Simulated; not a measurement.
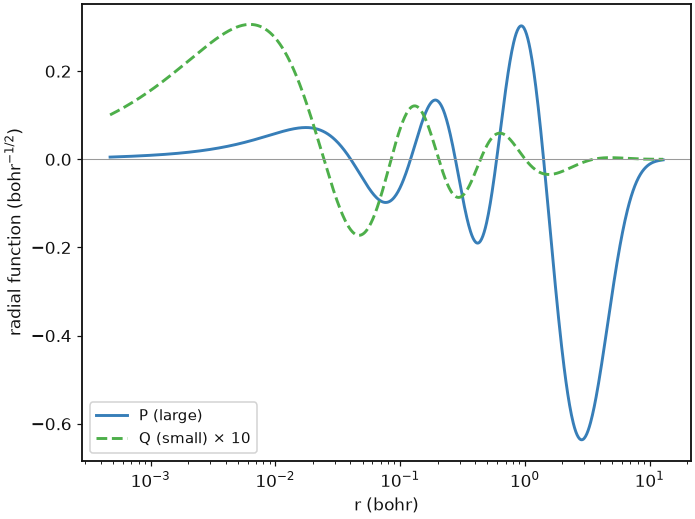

The seaborgium ion Sg⁺ in the configuration [Rn] 5f14 6d2 7s2 7p1 (6d3/2: 2, 7p1/2: 1). Level of theory: Dirac Kohn-Sham, LDA (Slater exchange, Perdew-Wang correlation), spin-unpolarised, spherical densities, finite nucleus. Computed with the in-house radial solver.

The plot shows the large and small radial components of one occupied spinor.

Which spinor (n, l, j) is it?

Answer. It is 7p1/2. The spinor has κ = 1: the large component has l = 1 and 5 radial nodes (r = 0.0402, 0.121, 0.277, 0.594 and 1.41 bohr), the small one has l = 0. The small component carries 0.0057 % of the norm; ⟨r⟩ = 3.29 bohr and the eigenvalue is −9.78 eV. The nodes of P give n − l − 1 and its extent picks the shell; Q has as many nodes as P for κ < 0 and one more for κ > 0.

The run behind this took 0.19 s of wall time on one thread (processor not recorded).
